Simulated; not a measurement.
Geometry relaxation of Ge$_{2}$F

Ge$_{2}$F (3 atoms in the cell), computed with DFT PBE, scalar-relativistic, plane waves, PAW.

The structure was made by a generator, so it may or may not be a known phase. The run did not end well.

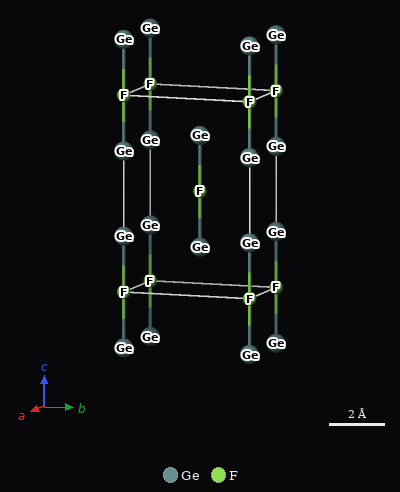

**Figure 1.** The structure as given in the input (ball-and-stick view of the cell 2 times as large as that of the calculation, set on its symmetry axes, seen slightly off an axis).

**Input**
```yaml
crystal:
  lattice:
    - [-1.4586236763, 2.4421243755, 3.6431423729]
    - [1.4586236763, -2.4421243755, 3.6431423729]
    - [1.4586236763, 2.4421243755, -3.6431423729]
  atoms:
    - { symbol: Ge, position: [0.7163368509, 0.7163368509, 0.0] }
    - { symbol: Ge, position: [0.2836631491, 0.2836631491, 0.0] }
    - { symbol: F, position: [0.0, 0.0, 0.0] }
basis:
  ecutwfc: 420
kpoints:
  mp_grid: { grid: [18, 18, 18] }
hamiltonian:
  xc: pbe
scf:
  occupations: { method: gaussian, width: 0.1 }
output:
  forces: true
  stress: true
  eigenvalues: true
relax:
  adjacent_minimum: "off"
  f_tol: 0.01
  max_steps: 80
  cell: { stress_tol: 0.05 }
```

Machine: 1 thread of Intel Xeon (Granite Rapids), 16 GiB of memory available, shared host.

Launched with:
```bash
dft run input.yaml --threads 1 --pin off --max-ram 2560MiB --backend cpu --events-out ev --progress --plain --runs-dir out
```

**The program's output**
```
Engine: dft, x86_64-unknown-linux-gnu
Pseudopotentials: kind: paw
Pseudopotential: Ge, paw, valence charge 14, recommended cutoff 420 eV (normal), Ge.paw
Pseudopotential: F, paw, valence charge 7, recommended cutoff 420 eV (normal), F.paw
Functional definition: PBE
  parameter kappa = 0.804
  parameter beta = 0.06672455060314922
  exchange = pbe_x(kappa = kappa, mu = beta*pi^2/3)
  correlation = pbe_c(beta = beta)
Crystal: 3 atoms, lattice volume = 51.910 Å³
Basis set: ecut = 420 eV, 1025 PW (Γ), exchange–correlation on 64×64×64 points (8 copies of the dense FFT grid, shifted against one another)
Bands: 22, of which v1, the nominal top of the filled ones, is band 18 counted from 1 (17 counted from 0)
Symmetry: 8 space group operations
Space group: Immm (ITA 71), of the structure as read, at distance tolerance 3.7e-5 Å
k-points: 865 of 5832
Non-local potential: Ge, projectors of the file, l = 0: 2, l = 1: 2, l = 2: 3, l = 3: 1
Non-local potential: F, projectors of the file, l = 0: 2, l = 1: 2, l = 2: 1
PAW form: soft (Blöchl's): semilocal exchange-correlation on the pseudo side does not see the compensation charge
PAW one-centre angular grid: Ge, 590 points (default); XC on 64 Gauss nodes
PAW one-centre angular grid: F, 110 points (default); XC on 64 Gauss nodes
Initial density: superposition of atomic densities (neutral atoms: chi_scale 0, normalization atom), corrected by the library's trained network
Initial wavefunctions: pseudopotential atomic-orbital guess
Functional: x = pbe(κ = 0.804, μ = 0.2195149727645171), c = pbe(β = 0.06672455060314922)
SCF iter   1: F=—  HF=-9397.566716 eV  |F-HF|=—  |Δ(HF+E_count)|=         —  Δρ=2.85e-3  dr2=8.16e-3  ethr=1.77e-3  ⟨swp⟩=5.3  Hψ=78187  notcnv=0
preconditioner: auto → Kerker (q_TF=auto, 2.555 Å⁻¹)  [metal: Δε(μ)=0.005 eV  Ē_g=21.544 eV  σ=0.100 eV  W_gap=0.03  n_scr=14 (ndim 8)  ℏωp=30.5 eV  f_vac=0.002  D(μ)=0.78/eV (n_scr^D=4)]
SCF iter   2: F=—  HF=-9397.565243 eV  |F-HF|=—  |Δ(HF+E_count)|=   1.47e-3  Δρ=1.73e-3  dr2=3.59e-3  ethr=2.33e-5  ⟨swp⟩=1.4  Hψ=27719  notcnv=0
SCF iter   3: F=—  HF=-9397.564911 eV  |F-HF|=—  |Δ(HF+E_count)|=   3.32e-4  Δρ=1.24e-3  dr2=9.73e-4  ethr=1.03e-5  ⟨swp⟩=2.7  Hψ=33898  notcnv=0
SCF iter   4: F=—  HF=-9397.564588 eV  |F-HF|=—  |Δ(HF+E_count)|=   3.23e-4  Δρ=3.56e-4  dr2=7.80e-5  ethr=2.78e-6  ⟨swp⟩=2.0  Hψ=32838  notcnv=0
SCF iter   5: F=—  HF=-9397.564580 eV  |F-HF|=—  |Δ(HF+E_count)|=   8.23e-6  Δρ=1.32e-4  dr2=8.30e-6  ethr=2.23e-7  ⟨swp⟩=3.0  Hψ=34361  notcnv=0
SCF iter   6: F=—  HF=-9397.564583 eV  |F-HF|=—  |Δ(HF+E_count)|=   3.61e-6  Δρ=3.22e-5  dr2=6.67e-7  ethr=2.37e-8  ⟨swp⟩=2.0  Hψ=33848  notcnv=0
SCF iter   7: F=—  HF=-9397.564584 eV  |F-HF|=—  |Δ(HF+E_count)|=   3.59e-7  Δρ=2.62e-5  dr2=2.32e-7  ethr=1.91e-9  ⟨swp⟩=2.0  Hψ=33884  notcnv=0
SCF iter   8: F=-9397.564583 eV  HF=-9397.564583 eV  |F-HF|=1.10e-8  |Δ(HF+E_count)|=   1.49e-7  Δρ=5.69e-6  dr2=1.82e-8  ethr=2.86e-10  ⟨swp⟩=5.2  Hψ=71898  notcnv=0
SCF 1 converged in 8 iterations: F = -9397.564583 eV  dr2 = 1.82e-8
  greatest PAW one-centre occupation: 0.999 electrons in one spin orbital (limit 2), on the Ge atom at site 1 (counted from 0), in its partial waves of l = 2
relax step   1: F+E_penalty+E_count = -9397.56458340 eV  Δ(F+E_penalty+E_count) = +0.000e0 eV  max|allowed force component| = 1.347e-3 eV/Å  Δτ_max = 0.0000 Å  P = +0.011 GPa  Ω = 51.910 Å³  (8 SCF iters, dr2 threshold 1.00e-7 eV, accepted)
Initial density: handed on by an earlier stage of this run
Initial wavefunctions: pseudopotential atomic-orbital guess (no wavefunctions were taken with the density)
iter 1 solved again at ethr=8.20e-8 eV; its pass at ethr=3.10e-3 eV (dr2=2.87e-5 eV) is discarded
SCF iter   1: F=—  HF=-9397.564617 eV  |F-HF|=—  |Δ(HF+E_count)|=         —  Δρ=5.55e-6  dr2=1.77e-8  ethr=8.20e-8  ⟨swp⟩=3.0  Hψ=122472  notcnv=0
preconditioner: auto → Kerker (q_TF=auto, 2.555 Å⁻¹)  [metal: Δε(μ)=0.011 eV  Ē_g=21.555 eV  σ=0.100 eV  W_gap=0.06  n_scr=14 (ndim 8)  ℏωp=30.5 eV  f_vac=0.001  D(μ)=0.76/eV (n_scr^D=4)]
SCF iter   2: F=—  HF=-9397.564583 eV  |F-HF|=—  |Δ(HF+E_count)|=   3.39e-5  Δρ=3.94e-6  dr2=1.04e-8  ethr=5.07e-11  ⟨swp⟩=2.0  Hψ=34138  notcnv=0
SCF iter   3: F=—  HF=-9397.564583 eV  |F-HF|=—  |Δ(HF+E_count)|=   8.53e-9  Δρ=2.17e-6  dr2=2.08e-9  ethr=2.98e-11  ⟨swp⟩=2.0  Hψ=24641  notcnv=0
SCF iter   4: F=—  HF=-9397.564583 eV  |F-HF|=—  |Δ(HF+E_count)|=  3.33e-10  Δρ=1.11e-6  dr2=7.58e-10  ethr=5.95e-12  ⟨swp⟩=2.0  Hψ=34044  notcnv=0
```

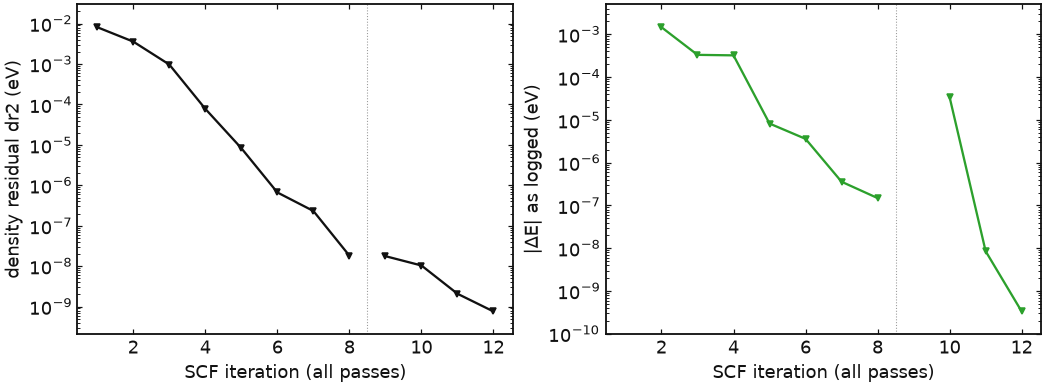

**Figure 2.** Convergence of the self-consistent field: density residual dr2 and size of the energy change against the SCF iteration. Dotted lines part the SCF passes that the log prints in full.

```
Step cancelled. What follows is not a result of the run: it is the report of the last solve that finished, which converged after 8 SCF iterations.
Free energy (F): -9397.564583 eV
Harris-Foulkes:  -9397.564583 eV  (|F-HF|=1.10e-8)
Internal energy: -9397.560777 eV  (E = F + TS)
E sigma→0 (E₀):  -9397.562680 eV
Entropy (-TS):   -0.003806 eV (-1.269 meV/atom)
Fermi energy:    8.552138 eV
--- Per-component energies (eV) ---
  E_band       = -320.860429
  E_kinetic    = 424.958458
  E_local      = -5127.831060  (includes V_loc(G=0)·N_el)
  E_nonlocal   = 903.522761
  E_hartree    = 2193.009921
  E_xc         = -229.610920
  E_vxc        = -229.444673  (∫ρ·V_xc dr)
  E_paw        = -4232.749801  (= ΣΔE_a)
  E_vpaw       = -678.084675  (= ΣTr[D̂ρ^β])
  E_aug_tail   = 0.002402  (compensation charges beyond the density's cutoff)
  E_ewald      = -3328.862539
  E_smearing   = -0.003806  (= −TS)
  E_closure    = -0.000000  (closes the sum)
  Σ components = -9397.564583   (vs F -9397.564583, Δ=0.00e0)
--- Forces (eV/Å), atoms counted from 1 ---
  atom   1  Ge    -0.00000000    -0.00000000     0.00134741
  atom   2  Ge     0.00000000     0.00000000    -0.00134741
  atom   3  F     -0.00000000     0.00000000     0.00000000
  max |Σ_I F_I| component: 1.39e-17 eV/Å
--- Stress (GPa, compression-positive) ---
       -0.011061       0.000000       0.000000
        0.000000       0.046188      -0.000000
        0.000000      -0.000000      -0.001329
  P = ⅓ Tr σ = 0.0113 GPa (0.113 kbar)
--- Band table (eV; the first three rows and the last of 865) ---
  k-point 0: bands = ["-16.7361", "-16.4680", "-16.4313", "-16.4030", "-16.3935", "-16.3860", "-16.3842", "-16.3841", "-16.3719", "-16.2794", "-15.5740", "-2.5809", "-0.0267", "2.9742", "3.9371", "4.3112", "5.0106", "8.5637", "12.5798", "13.4771", "13.7562", "17.1541"]
  k-point 1: bands = ["-16.7345", "-16.4648", "-16.4311", "-16.4047", "-16.3925", "-16.3889", "-16.3852", "-16.3813", "-16.3700", "-16.2821", "-15.5677", "-2.5206", "-0.0460", "2.9868", "3.9000", "4.1460", "5.3453", "8.5894", "12.5165", "13.3191", "13.4460", "16.5337"]
  k-point 2: bands = ["-16.7297", "-16.4559", "-16.4304", "-16.4084", "-16.3961", "-16.3922", "-16.3867", "-16.3720", "-16.3671", "-16.2894", "-15.5498", "-2.3396", "-0.0955", "3.0226", "3.7947", "3.9552", "6.0269", "8.6561", "11.8059", "13.0106", "13.3461", "15.1666"]
  k-point 864: bands = ["-16.7238", "-16.4778", "-16.4192", "-16.4167", "-16.3948", "-16.3935", "-16.3928", "-16.3920", "-16.3828", "-16.2799", "-15.4832", "-3.2351", "1.3730", "1.9755", "3.2629", "3.8787", "6.2052", "7.4093", "13.5957", "15.0168", "16.5078", "17.2163"]
End of that report.
Error: SIGTERM received: cancelled by the caller after 4 completed SCF iterations
```

**What the run reported**

- outcome: stopped at the time limit
- space group (tolerance 0.01 Å): Immm (71)
- wall time: 46 s
- peak memory: 1.1 GiB

The run was cut off by its time limit, so the output is incomplete.
